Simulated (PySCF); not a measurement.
H8O2SSi3 (SMILES [SiH3]O[SiH2]O[SiH2]S)

The calculation's input:

```
{"job": {"kind": "nmr", "xc": "PBE0", "basis": "pcSseg-1"}, "charge": 0, "multiplicity": 1}
Si    -2.171463     0.875299    -0.289812
O     -1.527548    -0.142357     0.802738
Si    -0.300076    -0.957835     1.450857
O      1.109825    -0.450195     0.819234
Si     1.914967     0.439854    -0.256925
S      2.011856    -0.618232    -2.119245
H     -1.683523     0.516837    -1.620013
H     -1.759728     2.231227     0.078171
H     -3.606444     0.661179    -0.132257
H     -0.239286    -0.613002     2.860164
H     -0.440199    -2.355727     1.073808
H      3.244485     0.549377     0.322749
H      1.235841     1.683246    -0.573542
H      2.210614    -1.820142    -1.598019
```

Run with:

```sh
OMP_NUM_THREADS=1 python probes_run.py task.json out
```

Geometry: GFN2-xTB.

All numbers below come from PBE0/pcSseg-1, SCF density, gas phase, non-relativistic in PySCF 2.14.0.

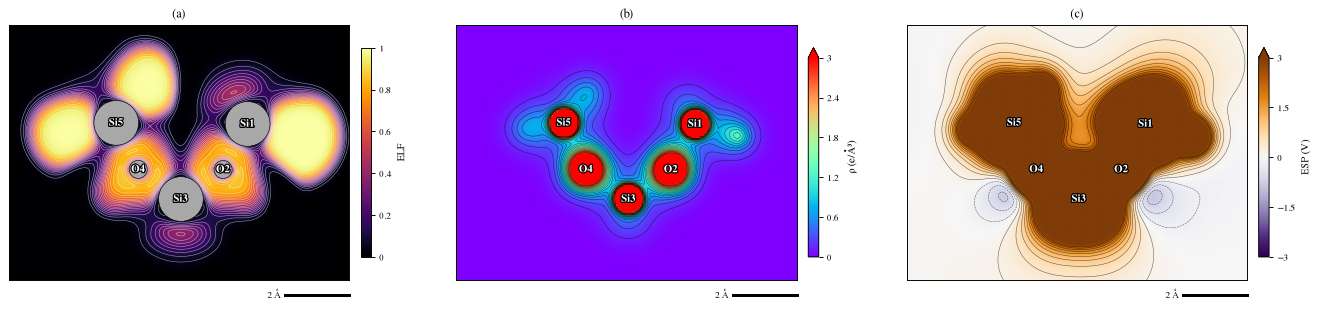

Figure 1. (a) ELF; (b) total electron density; (c) molecular electrostatic potential on the plane of atoms O2, Si3 and O4. Grey discs cover the atomic cores in the ELF map.

Read the bonding off the picture.

The section cuts through Si and O sites.
Si–O (1.61 Å): ρ is about 1.2 e/Å³ halfway; the ELF peaks at about 0.85 between the atoms (a short, strongly polar bond).
The ELF also peaks beside O4 and O2, away from the bonds: lone-pair regions.
In this plane, outside the dense part of the molecule, the potential is most negative (−0.8 V) near O2.

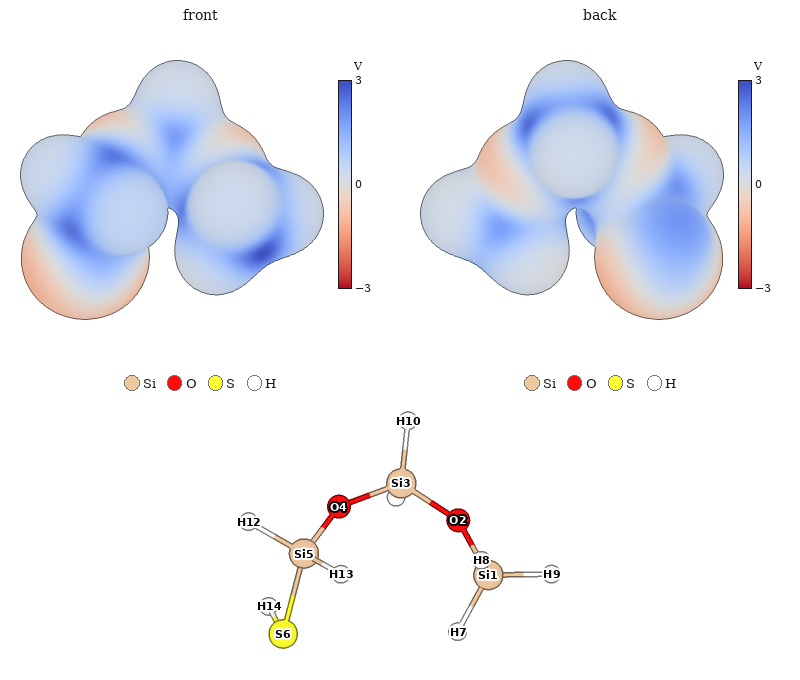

Figure 2. The molecular electrostatic potential painted on the density surface at 0.004 e/bohr³, seen from the front and from behind; the colour scale runs from red (negative) to blue (positive). The bare structure is drawn below in the same view.

Which sites attract a positive test charge, and which a negative one?

A positive charge is drawn to the negative regions and a negative charge to the positive ones. The most negative region (about −1.0 V, or −23 kcal/mol for a unit charge) lies over S6, the most positive (about +2.5 V, or +58 kcal/mol for a unit charge) over Si1, Si3 and Si5.

Time and hardware: the PBE0/pcSseg-1 NMR shielding run behind this (14 atoms in its input) needed 35 s (wall time) on one thread of Arm Neoverse V2, with a peak memory of 0.75 GiB. The host was shared, so the time is rough.
